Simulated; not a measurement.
# LaW6: one candidate of a structure search, part 2 of 3

Aim: relax a trial structure of LaW6 and see where it ends.

DFT PBE, scalar-relativistic, plane waves, PAW.

**3. Coarse relaxation**

Edit input.yaml of step 2 so:

```diff
@@ -26 +26,6 @@
   eigenvalues: true
+relax:
+  adjacent_minimum: "off"
+  f_tol: 0.04
+  max_steps: 70
+  cell: { stress_tol: 0.4 }
```

The run is started by

```
> dft run input.yaml --threads 1 --pin off --max-ram 2560MiB --backend cpu --events-out ev --progress --plain --runs-dir out
```

Output:

```text
Warning: RAYON_NUM_THREADS=1 ignored (pool sized by the plan → 1); use --threads N
Engine: dft, x86_64-unknown-linux-gnu
Pseudopotentials: kind: paw
Pseudopotential: La, paw, valence charge 11, recommended cutoff 420 eV (normal), La.paw
Pseudopotential: W, paw, valence charge 14, recommended cutoff 420 eV (normal), W.paw
Functional definition: PBE
  parameter kappa = 0.804
  parameter beta = 0.06672455060314922
  exchange = pbe_x(kappa = kappa, mu = beta*pi^2/3)
  correlation = pbe_c(beta = beta)
Crystal: 7 atoms, lattice volume = 160.923 Å³
Basis set: ecut = 420 eV, 3143 PW (Γ), exchange–correlation on 90×90×90 points (8 copies of the dense FFT grid, shifted against one another)
Bands: 57, of which v1, the nominal top of the filled ones, is band 48 counted from 1 (47 counted from 0)
Symmetry: 48 space group operations
Space group: Fm-3m (ITA 225), of the structure as read, at distance tolerance 5.4e-5 Å
k-points: 8 of 64
Non-local potential: La, projectors of the file, l = 0: 3, l = 1: 2, l = 2: 2, l = 3: 3
Non-local potential: W, projectors of the file, l = 0: 3, l = 1: 2, l = 2: 2, l = 3: 1
PAW form: soft (Blöchl's): semilocal exchange-correlation on the pseudo side does not see the compensation charge
PAW one-centre angular grid: La, 590 points (default); XC on 64 Gauss nodes
PAW one-centre angular grid: W, 590 points (default); XC on 64 Gauss nodes
Initial density: superposition of atomic densities (neutral atoms: chi_scale 0, normalization atom), corrected by the library's trained network
Initial wavefunctions: pseudopotential atomic-orbital guess
Functional: x = pbe(κ = 0.804, μ = 0.2195149727645171), c = pbe(β = 0.06672455060314922)
SCF iter   1: F=—  HF=-68539.983006 eV  |F-HF|=—  |Δ(HF+E_count)|=         —  Δρ=1.71e-2  dr2=7.99e-1  ethr=1.77e-3  ⟨swp⟩=7.8  Hψ=1749  notcnv=0
preconditioner: auto → LDOS  [insulator: Δε(μ)=0.311 eV  Ē_g=5.814 eV  σ=0.100 eV  W_gap=0.67  n_scr=50 (ndim 8)  ℏωp=19.6 eV  f_vac=0.030  D(μ)=3.95/eV (n_scr^D=26)  ε∞_Penn≈12.4  β→1.0]
SCF iter   2: F=—  HF=-68539.956220 eV  |F-HF|=—  |Δ(HF+E_count)|=   2.68e-2  Δρ=9.53e-3  dr2=4.72e-1  ethr=8.41e-4  ⟨swp⟩=3.1  Hψ=839  notcnv=0  defer=23
SCF iter   3: F=—  HF=-68539.882102 eV  |F-HF|=—  |Δ(HF+E_count)|=   7.41e-2  Δρ=3.04e-3  dr2=5.88e-2  ethr=4.97e-4  ⟨swp⟩=2.4  Hψ=746  notcnv=0  defer=23
SCF iter   4: F=—  HF=-68539.873368 eV  |F-HF|=—  |Δ(HF+E_count)|=   8.73e-3  Δρ=7.44e-4  dr2=2.59e-3  ethr=6.19e-5  ⟨swp⟩=2.1  Hψ=635  notcnv=0  defer=22
SCF iter   5: F=—  HF=-68539.873146 eV  |F-HF|=—  |Δ(HF+E_count)|=   2.22e-4  Δρ=2.04e-4  dr2=9.71e-5  ethr=2.73e-6  ⟨swp⟩=2.0  Hψ=712  notcnv=0  defer=22
SCF iter   6: F=—  HF=-68539.873341 eV  |F-HF|=—  |Δ(HF+E_count)|=   1.95e-4  Δρ=2.49e-5  dr2=1.16e-6  ethr=1.02e-7  ⟨swp⟩=2.0  Hψ=811  notcnv=0  defer=22
SCF iter   7: F=-68539.873341 eV  HF=-68539.873341 eV  |F-HF|=1.03e-8  |Δ(HF+E_count)|=   4.59e-7  Δρ=3.64e-6  dr2=3.13e-8  ethr=1.05e-10  ⟨swp⟩=14.4  Hψ=2461  notcnv=0
SCF 1 converged in 7 iterations: F = -68539.873341 eV  dr2 = 3.13e-8
relax step   1: F+E_penalty+E_count = -68539.87334133 eV  Δ(F+E_penalty+E_count) = +0.000e0 eV  max|allowed force component| = 7.019e0 eV/Å  Δτ_max = 0.0000 Å  P = +26.208 GPa  Ω = 160.923 Å³  (7 SCF iters, dr2 threshold 1.00e-7 eV, accepted)
Crystal: 7 atoms, lattice volume = 185.662 Å³
Basis set: ecut = 420 eV, 3695 PW (Γ), exchange–correlation on 90×90×90 points (8 copies of the dense FFT grid, shifted against one another)
Initial density: handed on by an earlier stage of this run
Initial wavefunctions: those handed on with the density
SCF iter   1: F=—  HF=-68542.802230 eV  |F-HF|=—  |Δ(HF+E_count)|=         —  Δρ=3.51e-2  dr2=7.76e0  ethr=3.10e-3  ⟨swp⟩=11.0  Hψ=2053  notcnv=0
preconditioner: auto → LDOS  [insulator: Δε(μ)=0.143 eV  Ē_g=5.090 eV  σ=0.100 eV  W_gap=0.66  n_scr=58 (ndim 8)  ℏωp=18.3 eV  f_vac=0.052  D(μ)=4.25/eV (n_scr^D=26)  ε∞_Penn≈13.9  β→1.0]
SCF iter   2: F=—  HF=-68543.480354 eV  |F-HF|=—  |Δ(HF+E_count)|=   6.78e-1  Δρ=3.38e-2  dr2=1.04e1  ethr=3.10e-3  ⟨swp⟩=4.0  Hψ=1157  notcnv=0  defer=18
SCF iter   3: F=—  HF=-68541.762307 eV  |F-HF|=—  |Δ(HF+E_count)|=    1.72e0  Δρ=9.49e-3  dr2=7.22e-1  ethr=3.10e-3  ⟨swp⟩=3.0  Hψ=801  notcnv=0  defer=23
SCF iter   4: F=—  HF=-68541.660591 eV  |F-HF|=—  |Δ(HF+E_count)|=   1.02e-1  Δρ=1.44e-3  dr2=4.55e-3  ethr=7.60e-4  ⟨swp⟩=2.9  Hψ=927  notcnv=0  defer=25
SCF iter   5: F=—  HF=-68541.659591 eV  |F-HF|=—  |Δ(HF+E_count)|=   1.00e-3  Δρ=3.21e-4  dr2=2.22e-4  ethr=4.79e-6  ⟨swp⟩=2.0  Hψ=805  notcnv=0  defer=25
SCF iter   6: F=—  HF=-68541.659799 eV  |F-HF|=—  |Δ(HF+E_count)|=   2.08e-4  Δρ=7.31e-5  dr2=8.48e-6  ethr=2.33e-7  ⟨swp⟩=2.0  Hψ=662  notcnv=0  defer=25
SCF iter   7: F=-68541.659803 eV  HF=-68541.659803 eV  |F-HF|=2.93e-7  |Δ(HF+E_count)|=   3.99e-6  Δρ=1.74e-5  dr2=6.68e-7  ethr=7.37e-10  ⟨swp⟩=15.6  Hψ=2836  notcnv=0
the search or the solves at the SCF's close seem to have found levels that the self-consistency loop had missed (the run counts 2). By its estimate they hold under 1e-12 electrons; where the run keeps them, the occupations were computed again with them
SCF 2 converged in 7 iterations: F = -68541.659803 eV  dr2 = 6.68e-7
relax step   2: F+E_penalty+E_count = -68541.65980271 eV  Δ(F+E_penalty+E_count) = -1.786e0 eV  max|allowed force component| = 2.093e0 eV/Å  Δτ_max = 0.1240 Å  P = -11.218 GPa  Ω = 185.662 Å³  energy of the carried Pulay correction = -6.766e-3 eV  (7 SCF iters, dr2 threshold 7.00e-7 eV, accepted)
Crystal: 7 atoms, lattice volume = 169.512 Å³
Basis set: ecut = 420 eV, 3287 PW (Γ), exchange–correlation on 90×90×90 points (8 copies of the dense FFT grid, shifted against one another)
iter 1 solved again at ethr=3.94e-4 eV; its pass at ethr=3.10e-3 eV (dr2=3.74e-1 eV) is discarded
SCF iter   1: F=—  HF=-68542.394564 eV  |F-HF|=—  |Δ(HF+E_count)|=         —  Δρ=8.63e-3  dr2=3.89e-1  ethr=3.94e-4  ⟨swp⟩=2.0  Hψ=2226  notcnv=0
preconditioner: auto → Resta (q_TF=auto, 2.477 Å⁻¹)  ε∞=13.5  [insulator: Δε(μ)=0.182 eV  Ē_g=5.418 eV  σ=0.100 eV  W_gap=0.72  n_scr=50 (ndim 8)  ℏωp=19.1 eV  f_vac=0.025  D(μ)=1.40/eV (n_scr^D=0)  ε∞_Penn≈13.5]
SCF iter   2: F=—  HF=-68542.330167 eV  |F-HF|=—  |Δ(HF+E_count)|=   6.44e-2  Δρ=4.32e-3  dr2=5.84e-2  ethr=3.94e-4  ⟨swp⟩=3.4  Hψ=715  notcnv=0
SCF iter   3: F=—  HF=-68542.316587 eV  |F-HF|=—  |Δ(HF+E_count)|=   1.36e-2  Δρ=2.10e-3  dr2=1.92e-2  ethr=6.15e-5  ⟨swp⟩=2.1  Hψ=910  notcnv=0  defer=3
SCF iter   4: F=—  HF=-68542.311252 eV  |F-HF|=—  |Δ(HF+E_count)|=   5.34e-3  Δρ=5.68e-4  dr2=1.27e-3  ethr=2.02e-5  ⟨swp⟩=2.0  Hψ=711  notcnv=0  defer=3
SCF iter   5: F=—  HF=-68542.311325 eV  |F-HF|=—  |Δ(HF+E_count)|=   7.36e-5  Δρ=1.90e-4  dr2=1.12e-4  ethr=1.34e-6  ⟨swp⟩=2.0  Hψ=659  notcnv=0  defer=3
SCF iter   6: F=—  HF=-68542.311589 eV  |F-HF|=—  |Δ(HF+E_count)|=   2.64e-4  Δρ=6.12e-5  dr2=9.39e-6  ethr=1.18e-7  ⟨swp⟩=2.0  Hψ=646  notcnv=0  defer=3
SCF iter   7: F=—  HF=-68542.311603 eV  |F-HF|=—  |Δ(HF+E_count)|=   1.33e-5  Δρ=1.79e-5  dr2=7.88e-7  ethr=9.88e-9  ⟨swp⟩=2.0  Hψ=748  notcnv=0  defer=3
SCF iter   8: F=-68542.311603 eV  HF=-68542.311603 eV  |F-HF|=6.49e-8  |Δ(HF+E_count)|=   7.84e-7  Δρ=3.82e-6  dr2=2.62e-8  ethr=7.37e-10  ⟨swp⟩=10.1  Hψ=2080  notcnv=0
SCF 3 converged in 8 iterations: F = -68542.311603 eV  dr2 = 2.62e-8
relax step   3: F+E_penalty+E_count = -68542.31160341 eV  Δ(F+E_penalty+E_count) = -6.518e-1 eV  max|allowed force component| = 1.074e0 eV/Å  Δτ_max = 0.0035 Å  P = -1.373 GPa  Ω = 169.512 Å³  energy of the carried Pulay correction = -2.463e-3 eV  (8 SCF iters, dr2 threshold 7.00e-7 eV, accepted)
Crystal: 7 atoms, lattice volume = 170.566 Å³
Basis set: ecut = 420 eV, 3383 PW (Γ), exchange–correlation on 90×90×90 points (8 copies of the dense FFT grid, shifted against one another)
iter 1 solved again at ethr=3.29e-4 eV; its pass at ethr=3.10e-3 eV (dr2=3.12e-1 eV) is discarded
SCF iter   1: F=—  HF=-68542.456914 eV  |F-HF|=—  |Δ(HF+E_count)|=         —  Δρ=7.24e-3  dr2=3.16e-1  ethr=3.29e-4  ⟨swp⟩=1.1  Hψ=1745  notcnv=0
preconditioner: auto → LDOS  [insulator: Δε(μ)=0.124 eV  Ē_g=5.422 eV  σ=0.100 eV  W_gap=0.57  n_scr=58 (ndim 8)  ℏωp=19.1 eV  f_vac=0.033  D(μ)=2.61/eV (n_scr^D=14)  ε∞_Penn≈13.4  β→1.0]
SCF iter   2: F=—  HF=-68542.512356 eV  |F-HF|=—  |Δ(HF+E_count)|=   5.54e-2  Δρ=9.21e-3  dr2=6.88e-1  ethr=3.29e-4  ⟨swp⟩=3.6  Hψ=1056  notcnv=0  defer=1
preconditioner: auto → Resta (q_TF=auto, 2.475 Å⁻¹)  ε∞=13.4  [insulator: Δε(μ)=0.247 eV  Ē_g=5.416 eV  σ=0.100 eV  W_gap=0.87  n_scr=58 (ndim 8)  ℏωp=19.1 eV  f_vac=0.033  D(μ)=1.11/eV (n_scr^D=0)  ε∞_Penn≈13.4  β→0.5]
SCF iter   3: F=—  HF=-68542.419430 eV  |F-HF|=—  |Δ(HF+E_count)|=   9.29e-2  Δρ=3.02e-3  dr2=6.91e-2  ethr=3.29e-4  ⟨swp⟩=2.2  Hψ=715  notcnv=0  defer=21
SCF iter   4: F=—  HF=-68542.409339 eV  |F-HF|=—  |Δ(HF+E_count)|=   1.01e-2  Δρ=5.83e-4  dr2=8.29e-4  ethr=7.27e-5  ⟨swp⟩=2.0  Hψ=631  notcnv=0  defer=21
SCF iter   5: F=—  HF=-68542.408979 eV  |F-HF|=—  |Δ(HF+E_count)|=   3.60e-4  Δρ=2.49e-4  dr2=1.12e-4  ethr=8.72e-7  ⟨swp⟩=2.1  Hψ=779  notcnv=0  defer=21
SCF iter   6: F=—  HF=-68542.409119 eV  |F-HF|=—  |Δ(HF+E_count)|=   1.41e-4  Δρ=4.25e-5  dr2=3.30e-6  ethr=1.18e-7  ⟨swp⟩=2.0  Hψ=681  notcnv=0  defer=25
SCF iter   7: F=-68542.409121 eV  HF=-68542.409121 eV  |F-HF|=1.60e-7  |Δ(HF+E_count)|=   1.31e-6  Δρ=1.01e-5  dr2=2.21e-7  ethr=7.37e-10  ⟨swp⟩=13.1  Hψ=2638  notcnv=0
SCF 4 converged in 7 iterations: F = -68542.409121 eV  dr2 = 2.21e-7
relax step   4: F+E_penalty+E_count = -68542.40912077 eV  Δ(F+E_penalty+E_count) = -9.752e-2 eV  max|allowed force component| = 1.347e-1 eV/Å  Δτ_max = 0.0273 Å  P = +0.217 GPa  Ω = 170.566 Å³  energy of the carried Pulay correction = -2.757e-3 eV  (7 SCF iters, dr2 threshold 7.00e-7 eV, accepted)
Crystal: 7 atoms, lattice volume = 171.495 Å³
iter 1 solved again at ethr=1.93e-5 eV; its pass at ethr=3.10e-3 eV (dr2=1.83e-2 eV) is discarded
SCF iter   1: F=—  HF=-68542.414640 eV  |F-HF|=—  |Δ(HF+E_count)|=         —  Δρ=1.70e-3  dr2=1.80e-2  ethr=1.93e-5  ⟨swp⟩=1.0  Hψ=1605  notcnv=0
preconditioner: auto → LDOS  [insulator: Δε(μ)=0.157 eV  Ē_g=5.412 eV  σ=0.100 eV  W_gap=0.71  n_scr=58 (ndim 8)  ℏωp=19.0 eV  f_vac=0.033  D(μ)=2.20/eV (n_scr^D=14)  ε∞_Penn≈13.4  β→1.0]
SCF iter   2: F=—  HF=-68542.419535 eV  |F-HF|=—  |Δ(HF+E_count)|=   4.89e-3  Δρ=2.52e-3  dr2=5.25e-2  ethr=1.89e-5  ⟨swp⟩=2.8  Hψ=892  notcnv=0  recentre
SCF iter   3: F=—  HF=-68542.411999 eV  |F-HF|=—  |Δ(HF+E_count)|=   7.54e-3  Δρ=3.44e-4  dr2=7.22e-4  ethr=1.89e-5  ⟨swp⟩=2.6  Hψ=885  notcnv=0
SCF iter   4: F=—  HF=-68542.411889 eV  |F-HF|=—  |Δ(HF+E_count)|=   1.11e-4  Δρ=6.59e-5  dr2=5.16e-6  ethr=7.60e-7  ⟨swp⟩=2.0  Hψ=832  notcnv=0
SCF iter   5: F=—  HF=-68542.412043 eV  |F-HF|=—  |Δ(HF+E_count)|=   1.54e-4  Δρ=9.71e-6  dr2=1.96e-7  ethr=7.37e-10  ⟨swp⟩=8.1  Hψ=2416  notcnv=0
SCF iter   6: F=-68542.412043 eV  HF=-68542.412043 eV  |F-HF|=1.24e-9  |Δ(HF+E_count)|=   4.07e-8  Δρ=1.83e-6  dr2=5.35e-9  ethr=2.06e-10  ⟨swp⟩=3.0  Hψ=1567  notcnv=0
SCF 5 converged in 6 iterations: F = -68542.412043 eV  dr2 = 5.35e-9
relax step   5: F+E_penalty+E_count = -68542.41204281 eV  Δ(F+E_penalty+E_count) = -2.922e-3 eV  max|allowed force component| = 5.964e-3 eV/Å  Δτ_max = 0.0057 Å  P = +0.041 GPa  Ω = 171.495 Å³  energy of the carried Pulay correction = -3.014e-3 eV  (6 SCF iters, dr2 threshold 7.00e-7 eV, accepted)
Initial wavefunctions: pseudopotential atomic-orbital guess (no wavefunctions were taken with the density)
iter 1 solved again at ethr=1.22e-7 eV; its pass at ethr=3.10e-3 eV (dr2=1.16e-4 eV) is discarded
SCF iter   1: F=—  HF=-68542.413958 eV  |F-HF|=—  |Δ(HF+E_count)|=         —  Δρ=2.17e-4  dr2=5.25e-6  ethr=1.22e-7  ⟨swp⟩=4.8  Hψ=3338  notcnv=0
preconditioner: auto → LDOS  [insulator: Δε(μ)=0.166 eV  Ē_g=5.413 eV  σ=0.100 eV  W_gap=0.75  n_scr=58 (ndim 8)  ℏωp=19.0 eV  f_vac=0.033  D(μ)=1.94/eV (n_scr^D=14)  ε∞_Penn≈13.3  β→1.0]
SCF iter   2: F=—  HF=-68542.414709 eV  |F-HF|=—  |Δ(HF+E_count)|=   7.51e-4  Δρ=1.52e-5  dr2=2.35e-7  ethr=5.53e-9  ⟨swp⟩=2.0  Hψ=820  notcnv=0
SCF iter   3: F=—  HF=-68542.414709 eV  |F-HF|=—  |Δ(HF+E_count)|=   6.74e-8  Δρ=5.59e-6  dr2=8.18e-8  ethr=2.48e-10  ⟨swp⟩=2.0  Hψ=834  notcnv=0
SCF iter   4: F=—  HF=-68542.414709 eV  |F-HF|=—  |Δ(HF+E_count)|=   2.21e-8  Δρ=1.13e-6  dr2=7.12e-9  ethr=8.61e-11  ⟨swp⟩=2.0  Hψ=802  notcnv=0
SCF iter   5: F=-68542.414709 eV  HF=-68542.414709 eV  |F-HF|=3.87e-9  |Δ(HF+E_count)|=  4.66e-10  Δρ=7.49e-7  dr2=4.25e-9  ethr=4.72e-12  ⟨swp⟩=8.9  Hψ=2024  notcnv=0
SCF 6 converged in 5 iterations: F = -68542.414709 eV  dr2 = 4.25e-9
relax step   6: F+E_penalty+E_count = -68542.41470868 eV  Δ(F+E_penalty+E_count) = -2.666e-3 eV  max|allowed force component| = 6.497e-3 eV/Å  Δτ_max = 0.0000 Å  P = +0.031 GPa  Ω = 171.495 Å³  stress off target by 3.07e-2 GPa  SCF on the basis re-selected at this cell (its energy is not comparable with the rows above)  (5 SCF iters)
basis re-selected at this cell: Δ(F+E_penalty+E_count) = -2.666e-3 eV, ΔP = -0.011 GPa vs the last step (what re-selecting the basis moved, of the pressure what is left beyond the Pulay correction that the steps carried, after the strain that the cell walked since its last selection, with what the two solves' SCF thresholds leave and, on support functions, any second-order correction that the steps lacked; it is no measure of the basis error at this ecutwfc). This SCF's stress stands 3.07e-2 GPa from its target on what of the cell is left free (relax.cell.stress_tol is 4.00e-1 GPa) and its largest allowed force component is 6.50e-3 eV/Å (relax.f_tol is 4.00e-2 eV/Å): within both
SCF converged after 5 iterations
Free energy (F): -68542.414709 eV
Harris-Foulkes:  -68542.414709 eV  (|F-HF|=3.87e-9)
Internal energy: -68542.404988 eV  (E = F + TS)
E sigma→0 (E₀):  -68542.409848 eV
Entropy (-TS):   -0.009720 eV (-1.389 meV/atom)
Fermi energy:    13.234789 eV
--- Per-component energies (eV) ---
  E_band       = -1228.031791
  E_kinetic    = 2896.469274
  E_local      = -7728.886609  (includes V_loc(G=0)·N_el)
  E_nonlocal   = 117.800509
  E_hartree    = 2935.681547
  E_xc         = -1732.356240
  E_vxc        = -1569.728177  (∫ρ·V_xc dr)
  E_paw        = -56795.321884  (= ΣΔE_a)
  E_vpaw       = -815.046913  (= ΣTr[D̂ρ^β])
  E_aug_tail   = -0.000357  (compensation charges beyond the density's cutoff)
  E_ewald      = -8235.791228
  E_smearing   = -0.009720  (= −TS)
  E_closure    = 0.000000  (closes the sum)
  Σ components = -68542.414709   (vs F -68542.414709, Δ=0.00e0)
--- Forces (eV/Å), atoms counted from 1 ---
  atom   1  La    -0.00000000    -0.00000000    -0.00000000
  atom   2  W      0.00649714    -0.00000000    -0.00000000
  atom   3  W     -0.00649714     0.00000000     0.00000000
  atom   4  W      0.00000000     0.00649714    -0.00000000
  atom   5  W     -0.00000000    -0.00649714     0.00000000
  atom   6  W     -0.00000000     0.00000000     0.00649714
  atom   7  W      0.00000000    -0.00000000    -0.00649714
  max |Σ_I F_I| component: 2.14e-17 eV/Å
--- Stress (GPa, compression-positive) ---
        0.030672       0.000000       0.000000
        0.000000       0.030672       0.000000
        0.000000       0.000000       0.030672
  P = ⅓ Tr σ = 0.0307 GPa (0.307 kbar)
--- Band table (eV; the first three rows and the last of 8) ---
  k-point 0: bands = ["-60.3770", "-60.2694", "-60.2694", "-60.2694", "-60.2161", "-60.2161", "-25.6426", "-25.1186", "-25.1186", "-25.1186", "-24.8783", "-24.8783", "-24.8783", "-24.4217", "-24.4217", "-24.4217", "-24.3761", "-24.3761", "-24.2246", "-24.2246", "-24.2246", "-24.1213", "-24.1213", "-24.1213", "-17.9836", "-2.6436", "-2.6436", "-2.6436", "7.1393", "9.0493", "9.4772", "9.4772", "9.4772", "10.2540", "10.3622", "10.3622", "10.3622", "10.6475", "10.6475", "12.4077", "12.4077", "12.4077", "12.7081", "12.7081", "13.4084", "13.4084", "13.4084", "14.0162", "14.0162", "14.0162", "15.6229", "15.6229", "15.6229", "15.8741", "15.8741", "15.9461", "15.9461"]
  k-point 1: bands = ["-60.3763", "-60.2701", "-60.2691", "-60.2691", "-60.2164", "-60.2164", "-25.5921", "-25.1471", "-25.0997", "-25.0997", "-24.8728", "-24.8713", "-24.8713", "-24.4268", "-24.4268", "-24.4169", "-24.3927", "-24.3927", "-24.2674", "-24.2258", "-24.2258", "-24.1279", "-24.1279", "-24.1264", "-17.9620", "-2.6814", "-2.6120", "-2.6120", "7.6073", "9.1699", "9.5563", "9.7245", "9.7245", "10.1978", "10.1978", "10.2094", "10.4972", "10.9553", "10.9553", "12.2046", "12.2046", "12.4197", "12.4883", "12.4883", "12.7473", "12.8919", "12.8919", "13.8980", "14.2248", "14.6095", "14.6095", "14.6565", "14.6565", "15.5282", "15.5298", "15.5298", "15.7871"]
  k-point 2: bands = ["-60.3756", "-60.2708", "-60.2688", "-60.2688", "-60.2167", "-60.2167", "-25.5306", "-25.1861", "-25.0795", "-25.0795", "-24.8667", "-24.8641", "-24.8641", "-24.4322", "-24.4322", "-24.4119", "-24.4107", "-24.4107", "-24.3112", "-24.2268", "-24.2268", "-24.1342", "-24.1342", "-24.1317", "-17.9405", "-2.7187", "-2.5801", "-2.5801", "8.3627", "9.1809", "9.5241", "9.7420", "9.7420", "10.2504", "10.5713", "10.5713", "10.7525", "11.3556", "11.4010", "11.4010", "11.5016", "11.5016", "12.3912", "12.3912", "12.5149", "12.5149", "13.1387", "13.3047", "13.9054", "14.1053", "14.1053", "14.5254", "14.5254", "14.7539", "15.6683", "15.6683", "16.1864"]
  k-point 7: bands = ["-60.3752", "-60.2695", "-60.2695", "-60.2695", "-60.2174", "-60.2165", "-25.5120", "-25.1193", "-25.0909", "-25.0909", "-24.8652", "-24.8652", "-24.8510", "-24.5056", "-24.4355", "-24.4264", "-24.4264", "-24.3906", "-24.2558", "-24.2558", "-24.2433", "-24.1466", "-24.1337", "-24.1337", "-17.9267", "-2.6257", "-2.6054", "-2.6054", "7.5548", "9.6891", "10.0151", "10.0151", "10.0885", "10.4646", "10.4646", "10.9102", "10.9714", "11.1119", "11.2622", "11.2622", "11.9722", "12.2139", "12.2139", "12.2488", "12.3097", "12.6155", "12.6155", "12.6950", "14.0200", "14.0571", "14.0989", "14.3628", "14.7369", "14.7369", "15.0108", "15.0108", "15.1779"]
--- Relaxed structure (5 steps of the walk, 5 accepted, 1 SCFs on fresh bases) ---
  F+E_penalty+E_count = -68542.41470868 eV   max|allowed force component| = 6.497e-3 eV/Å   (the final SCF, on the basis selected at the relaxed cell)
  cell:  # Å, volume = 171.4946 Å³
    - [-1.2738444480240641e-35, 4.409677072815058, 4.409677072815058]
    - [4.409677072815058, 3.948913469474092e-34, 4.409677072815058]
    - [4.409677072815058, 4.409677072815058, -8.152595252632943e-34]
  atoms:
    - { symbol: La, position: [2.9132115099429113e-18, -3.5876989038705363e-19, -5.883826202347712e-19] }
    - { symbol: W, position: [0.709232922450935, 0.290767077549065, 0.29076707754906495] }
    - { symbol: W, position: [0.29076707754906506, 0.7092329224509349, 0.7092329224509348] }
    - { symbol: W, position: [0.290767077549065, 0.709232922450935, 0.29076707754906495] }
    - { symbol: W, position: [0.7092329224509349, 0.29076707754906506, 0.7092329224509348] }
    - { symbol: W, position: [0.290767077549065, 0.290767077549065, 0.709232922450935] }
    - { symbol: W, position: [0.7092329224509349, 0.7092329224509349, 0.29076707754906506] }
```

It took 37 s on 1 thread of Intel Xeon at 2.70GHz, shared host; peak memory 0.51 GiB.

The steps of the relaxation:

| step | energy from step 1 (eV/cell) | largest force component (eV/Å) | pressure (GPa) | volume (Å³) |
| --- | --- | --- | --- | --- |
| 1 | 0.0000 | 7.0189 | 26.21 | 160.92 |
| 2 | -1.7865 | 2.0927 | -11.22 | 185.66 |
| 3 | -2.4383 | 1.0745 | -1.37 | 169.51 |
| 4 | -2.5358 | 0.1347 | 0.22 | 170.57 |
| 5 | -2.5387 | 0.0060 | 0.04 | 171.49 |
| 6 | -2.5414 | 0.0065 | 0.03 | 171.49 |

Step 1 is the start. Step 6 repeats the geometry before it on a plane-wave basis chosen anew for that cell, so its energy need not be comparable with the rows above.

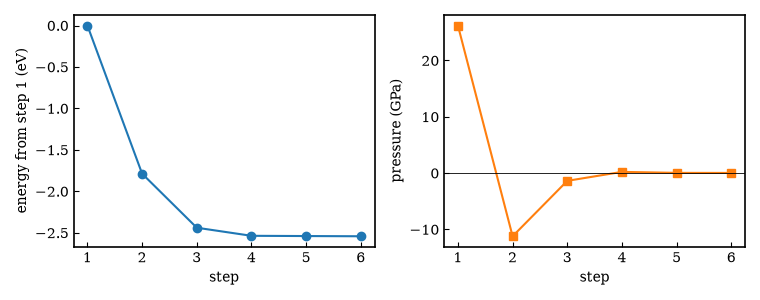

Energy and pressure along the relaxation.

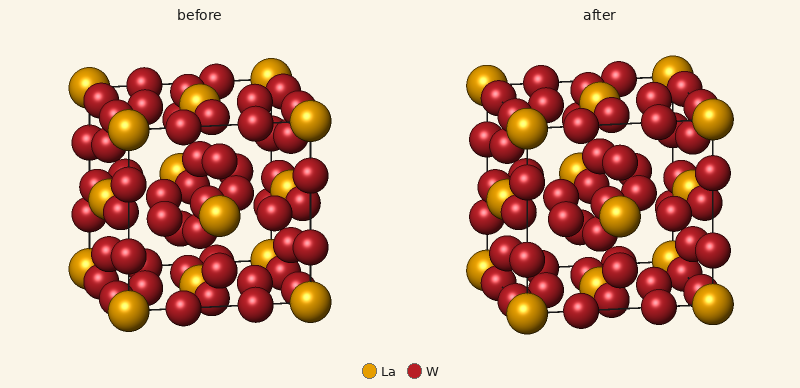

Before and after, at one scale.

Lengths and angles in the start's conventional setting:

|  | before | after | change |
| --- | --- | --- | --- |
| a (Å) | 8.634 | 8.819 | +2.1 % |
| b (Å) | 8.634 | 8.819 | +2.1 % |
| c (Å) | 8.634 | 8.819 | +2.1 % |
| volume (Å³/atom) | 22.99 | 24.50 | +6.6 % |
| shortest distance (Å) | 2.421 | 2.564 | +5.9 % |
| space group (0.01 Å) | Fm-3m | Fm-3m | same |

The run keeps the 48 symmetry operations of the start, so it could not have lowered the symmetry.

[end of part 2 of 3]
